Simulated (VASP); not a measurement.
# Rh under biaxial strain in the (001) plane

How do stress and energy of Rh follow biaxial strain in the (001) plane?

Calculated with VASP 6.6.1; r2SCAN; plane waves and PAW (Rh_pv), in the first sound run; inputs show where later runs differ.

### 1. The starting structure

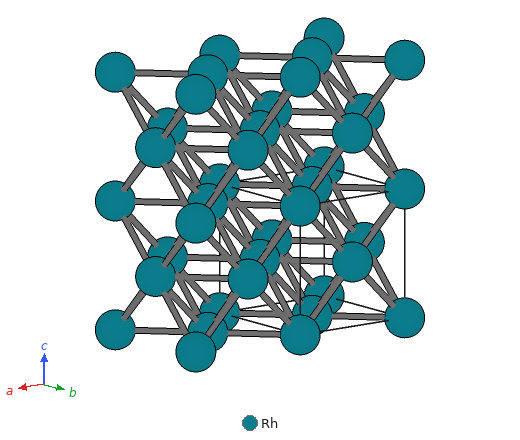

Start, viewed from a free direction; rhodium blue. 2×1×2 cells are drawn. This picture shows the conventional cell, with its axes. Some periodic images of atoms are drawn too.

Structure file:

```cif
data_structure
_symmetry_space_group_name_H-M 'Fm-3m'
_symmetry_Int_Tables_number 225
_cell_length_a 3.8000
_cell_length_b 3.8000
_cell_length_c 3.8000
_cell_angle_alpha 90.000
_cell_angle_beta 90.000
_cell_angle_gamma 90.000
_cell_volume 54.87
loop_
_atom_site_label
_atom_site_type_symbol
_atom_site_symmetry_multiplicity
_atom_site_Wyckoff_symbol
_atom_site_fract_x
_atom_site_fract_y
_atom_site_fract_z
_atom_site_occupancy
Rh1 Rh 4 a 0.00000 0.00000 0.00000 1
```

### 2. Relax the crystal, r2SCAN

The series starts from the cell that this level prefers, so that zero strain is near zero stress.

Level: r2SCAN; plane waves and PAW (Rh_pv).

Input file INCAR:

```
SYSTEM = Rh
PREC = Accurate
ENCUT = 450
EDIFF = 1E-07
NELM = 120
ISMEAR = 1
SIGMA = 0.15
LREAL = .FALSE.
ALGO = Normal
METAGGA = R2SCAN
LASPH = .TRUE.
NBANDS = 13
LORBIT = 11
LWAVE = .FALSE.
LCHARG = .FALSE.
KPAR = 8
IBRION = 2
NSW = 40
ISIF = 3
EDIFFG = -0.005
POTIM = 0.4
```

Input file POSCAR:

```
Rh
1.0
    0.0000000000      1.9000000000      1.9000000000
    1.9000000000      0.0000000000      1.9000000000
    1.9000000000      1.9000000000      0.0000000000
Rh
1
Direct
    0.0000000000      0.0000000000      0.0000000000
```

Input file KPOINTS:

```
Automatic mesh
0
Gamma
27 27 27
0 0 0
```

Potentials, in the order of the species: Rh_pv (PBE family, release 64).

Started as:

```
mpirun -np 8 vasp_std
```

What it wrote:

```text
[banner, memory and clock lines left out]
running    8 mpi-ranks, on    1 nodes
[...]
|                                                                             |
|           W    W    AA    RRRRR   N    N  II  N    N   GGGG   !!!           |
|           W    W   A  A   R    R  NN   N  II  NN   N  G    G  !!!           |
|           W    W  A    A  R    R  N N  N  II  N N  N  G       !!!           |
|           W WW W  AAAAAA  RRRRR   N  N N  II  N  N N  G  GGG   !            |
|           WW  WW  A    A  R   R   N   NN  II  N   NN  G    G                |
|           W    W  A    A  R    R  N    N  II  N    N   GGGG   !!!           |
|                                                                             |
|     For optimal performance we recommend to set                             |
|       NCORE = 2 up to number-of-cores-per-socket                            |
|     NCORE specifies how many cores store one orbital (NPAR=cpu/NCORE).      |
|     This setting can greatly improve the performance of VASP for DFT.       |
[...]
DAV:   9    -0.241366481610E+02    0.16950E-07   -0.74165E-10  7380   0.395E-04
   2 F= -.24136648E+02 E0= -.24136960E+02  d E =0.326719E-03
 trial-energy change:    0.000327  1 .order    0.000311   -0.000753    0.001376
 step:   0.3439(harm=  0.3538)  dis= 0.00000  next Energy=   -24.137104 (dE=-0.129E-03)
[...]
N       E                     dE             d eps       ncg     rms          rms(c)
DAV:   1    -0.241487516561E+02   -0.12103E-01   -0.14976E-01 14560   0.589E+00    0.760E-01
DAV:   2    -0.241370406148E+02    0.11711E-01   -0.21894E-02 14590   0.214E+00    0.126E-01
DAV:   3    -0.241370585027E+02   -0.17888E-04   -0.35898E-04 15000   0.219E-01    0.757E-02
DAV:   4    -0.241371068165E+02   -0.48314E-04   -0.35970E-05 15025   0.726E-02    0.169E-02
DAV:   5    -0.241371058981E+02    0.91846E-06   -0.10034E-05 16280   0.423E-02    0.565E-03
DAV:   6    -0.241371030872E+02    0.28109E-05   -0.58641E-07 15125   0.896E-03    0.821E-04
DAV:   7    -0.241371032984E+02   -0.21119E-06   -0.26421E-08  7455   0.232E-03    0.384E-04
DAV:   8    -0.241371033193E+02   -0.20866E-07   -0.54349E-09  7310   0.101E-03
   3 F= -.24137103E+02 E0= -.24137417E+02  d E =-.128439E-03
[...]
reached required accuracy - stopping structural energy minimisation
```

It took 2.2 min on 8 MPI ranks of Intel Xeon Platinum 8375C at 2.90GHz (Ice Lake), shared host; peak memory 1.5 GiB.

The logs omit lines about the potential files and the build; timing stands in the text.

From OUTCAR (step 2):

```text
  Total        0.0016394      0.0016394      0.0016394      0.0000000     -0.0000000      0.0000000
  in kB        0.1908613      0.1908613      0.1908613      0.0000000     -0.0000000      0.0000000
  external PRESSURE =       0.1908613 kB  Pullay stress =       0.0000000 kB

 POSITION                                       TOTAL-FORCE (eV/Angst)
 -----------------------------------------------------------------------------------
     -0.00000      0.00000      0.00000         0.000000     -0.000000     -0.000000
 -----------------------------------------------------------------------------------
    total drift:                                0.000000      0.000000      0.000000

  FREE ENERGIE OF THE ION-ELECTRON SYSTEM (eV)
  ---------------------------------------------------
  free  energy   TOTEN  =       -24.1371033193 eV

  energy  without entropy=      -24.1380453530  energy(sigma->0) =      -24.13741733

 reached required accuracy - stopping structural energy minimisation

[... 3 further parts left out ...]
[key lines of the parts left out:]
E-fermi :  11.7151
```

Read from the output:

| Quantity | Value |
| --- | --- |
| energy(sigma→0) of the program | -24.1374 eV |
| stress, compression positive | xx, yy, zz 0.02, 0.02, 0.02 GPa |
| volume | 13.762 Å³ |
| ionic steps | 3 |

### 3. Strain along the normal, r2SCAN

One member in full: the plane is strained by 1.5 %, and the strain along the normal is moved by secant steps until the normal stress is under 0.012 GPa or five steps are spent; the atoms relax at each step.

This step took 4 runs, each at a new trial strain with the atoms of the one before; the last is shown.

Level: r2SCAN; plane waves and PAW (Rh_pv).

INCAR, as its differences from that of step 2:

```diff
@@ -15,7 +15,7 @@
 LCHARG = .FALSE.
-KPAR = 8
-IBRION = 2
-NSW = 40
-ISIF = 3
-EDIFFG = -0.005
-POTIM = 0.4
+KPAR = 2
+IBRION = 1
+NSW = 25
+ISIF = 2
+EDIFFG = -0.004
+POTIM = 0.3
```

Input file POSCAR:

```
Rh
1.0
    0.0000000000      1.9305645220      1.8771205670
    1.9305645220      0.0000000000      1.8771205670
    1.9305645220      1.9305645220      0.0000000000
Rh
1
Direct
    0.0000000000      0.0000000000      0.0000000000
```

KPOINTS is that of step 2.

Started as:

```
mpirun -np 2 vasp_std
```

What it wrote:

```text
[banner, memory and clock lines left out]
running    2 mpi-ranks, on    1 nodes
[...]
[... a notice as in an earlier step ...]

 LDA part: xc-table for (None), standard interpolation
 POSCAR, INCAR and KPOINTS ok, starting setup
[...]
entering main loop
       N       E                     dE             d eps       ncg     rms          rms(c)
DAV:   1     0.918382058910E+02    0.91838E+02   -0.84284E+03 38571   0.113E+03
DAV:   2    -0.276787828134E+02   -0.11952E+03   -0.11449E+03 40935   0.342E+02
DAV:   3    -0.291080169274E+02   -0.14292E+01   -0.14261E+01 46240   0.425E+01
DAV:   4    -0.291138666233E+02   -0.58497E-02   -0.58485E-02 43324   0.282E+00
[...]
DAV:  10    -0.241288904916E+02   -0.50609E-04   -0.15735E-04 40190   0.156E-01    0.368E-02
DAV:  11    -0.241288781858E+02    0.12306E-04   -0.15660E-05 39475   0.547E-02    0.839E-04
DAV:  12    -0.241288781012E+02    0.84626E-07   -0.18469E-07 40676   0.515E-03
   1 F= -.24128878E+02 E0= -.24129166E+02  d E =-.241289E+02
 BRION: g(F)=  0.120E-62 g(S)=  0.000E+00
 reached required accuracy - stopping structural energy minimisation
```

Elapsed: 5 min, on 2 MPI ranks; peak memory 0.59 GiB; 9.9 min of CPU time.

From OUTCAR (step 3):

```text
  Total       -0.5718514     -0.5718514      0.0000205      0.0000000      0.0000000      0.0000000
  in kB      -65.4791416    -65.4791416      0.0023459      0.0000000      0.0000000      0.0000000
  external PRESSURE =     -43.6519791 kB  Pullay stress =       0.0000000 kB

 POSITION                                       TOTAL-FORCE (eV/Angst)
 -----------------------------------------------------------------------------------
      0.00000      0.00000      0.00000         0.000000     -0.000000      0.000000
 -----------------------------------------------------------------------------------
    total drift:                                0.000000     -0.000000      0.000000

  FREE ENERGIE OF THE ION-ELECTRON SYSTEM (eV)
  ---------------------------------------------------
  free  energy   TOTEN  =       -24.1288781012 eV

  energy  without entropy=      -24.1297428375  energy(sigma->0) =      -24.12916635

[... 1 part as in an earlier step ...]

[... 3 further parts left out ...]
[key lines of the parts left out:]
E-fermi :  11.4111
```

This run gave:

* energy(sigma→0) of the program: -24.1292 eV
* stress, compression positive: xx, yy, zz -6.55, -6.55, 0.00 GPa
* ionic steps: 1

### 4. The whole series

The other members went through these steps as far as the tables show, with the same cutoff and, step by step, the same mesh; 31 runs are not shown. The session took 5.9 core hours (wall time by ranks) on a shared machine.

```csv
in-plane strain (%),strain along the normal (%),"in-plane stress, tension positive (GPa)",energy above the unstrained row (meV/atom)
-2.000,1.811,-10.518,18.020
-1.500,1.349,-7.711,10.103
-1.000,0.894,-5.023,4.509
-0.500,0.448,-2.454,1.180
0,0.005,-0.014,0.000
0.500,-0.433,2.303,0.877
1.000,-0.868,?,?
1.500,-1.310,6.548,8.331
2.000,-1.750,8.465,14.697
```

### 5. Stress from the known rows

A least-squares parabola through the 8 rows shown, with e the strain in %: stress = − 0.2529 e² + 4.749 e − 0.01420 (GPa), r.m.s. residual 0.0055 GPa.

For the withheld row, e = 1, the fit gives 4.482 GPa.

### 6. Checking the prediction

The calculation gives 4.498 GPa, so the prediction is 0.016 GPa too low, more than twice the residual of the fit.

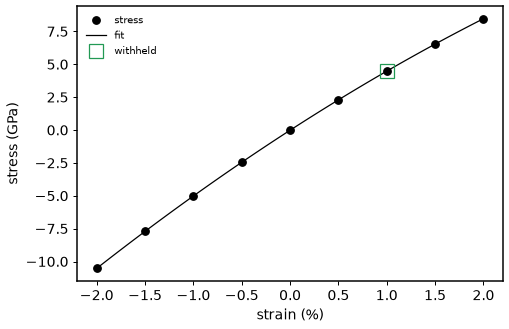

The rows, the fit and the withheld row.

Slopes at zero strain, from cubics through all rows: strain ratio -0.880, stress over strain 476 GPa.

### 7. Results

| Item | Value |
| --- | --- |
| error of the predicted stress | -0.016 GPa |
| ratio of normal to in-plane strain | -0.880 |
| biaxial modulus | 476 GPa |

What this shows: As a check, the curvature of the energy gives 477 GPa for the same modulus (energy per volume = M × strain²), 0 % from the slope of the stress. The energy also has a linear term worth 0.16 GPa that the stress column lacks, a mark of the finite basis or of the smearing. These are static values: temperature and zero-point motion are left out. In a metal the slopes also depend on mesh and smearing, which were held through the series.

[Lines on the potential files, build, host, timing and source positions are cut from VASP's logs without a mark.]

[Logs are printed without paths, hosts, clocks, repeated set-up lines and the standing remarks that a program may print on its own settings, such as how far it seeks lower states.]

[Hosts, paths, dates, database ids (printed as entryN), source tags and the programs' standing remarks are cut or masked in the printed files.]

[In band tables of VASP the shares of atoms and orbitals are scaled to a sum of 1 inside the atoms' spheres.]
